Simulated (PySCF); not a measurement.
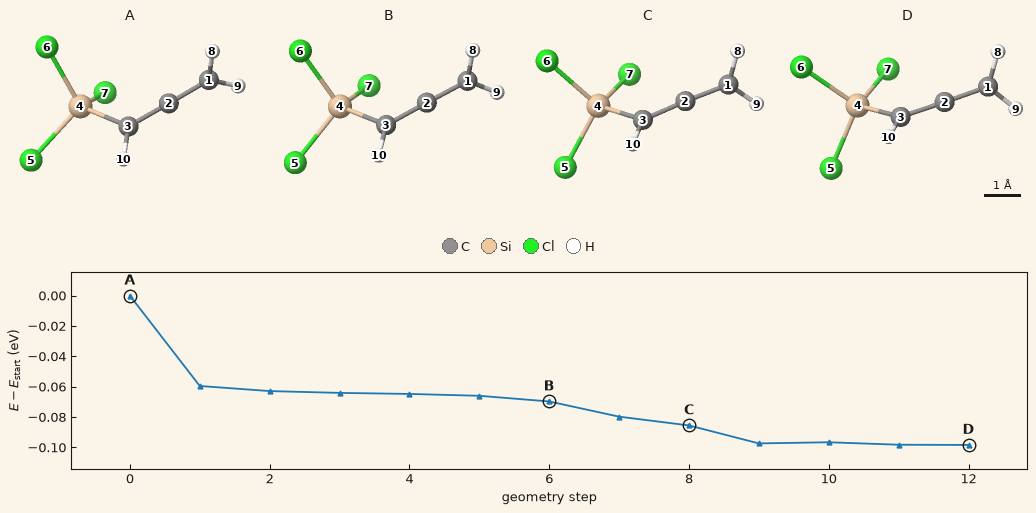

Frames of a relaxation of C3H3Cl3Si, marked on the history of the run. Style: ball-and-stick. Shown at a tilt.

The start comes from GFN2-xTB. Its atoms were then displaced at random by about 0.01 Å.

Computed with PBE0-D3(BJ)/def2-TZVP geometry optimisation, gas phase in PySCF. 

Question: Describe the path.

Answer: H10 moves most after the best rigid fit: 0.90 Å. Largest moves by element: H 0.90 Å, Cl 0.87 Å, C 0.40 Å, Si 0.05 Å. Near-neighbour distances that change, for instance: C1–H9 1.041 → 1.084 Å, Si4–Cl5 2.052 → 2.037 Å, C1–H8 1.095 → 1.084 Å, Si4–Cl7 2.019 → 2.029 Å. Bond angles that change, for instance: C2–C3–H10 117.2° → 119.8°, C3–Si4–Cl6 112.4° → 110.0°, C3–Si4–Cl5 107.7° → 110.0°. Among other motions, groups turn about C3–Si4 by about 50°. The energy falls by 0.098 eV in 12 geometry steps. Cost: 10 min on 2 threads of Intel(R) Xeon(R) Processor @ 2.50GHz, on a shared host. From step 0 to 6: Cl7 moves most (0.27 Å), energy −0.070 eV. From step 6 to 8: Cl6 moves most (0.44 Å), energy −0.016 eV. From step 8 to 12: H10 moves most (0.26 Å), energy −0.013 eV.

| step | E − E(0), eV |
| --- | --- |
| 0 | 0.0000 |
| 1 | -0.0595 |
| 2 | -0.0629 |
| 3 | -0.0641 |
| 4 | -0.0647 |
| 5 | -0.0660 |
| 6 | -0.0697 |
| 7 | -0.0797 |
| 8 | -0.0855 |
| 9 | -0.0973 |
| 10 | -0.0966 |
| 11 | -0.0982 |
| 12 | -0.0983 |
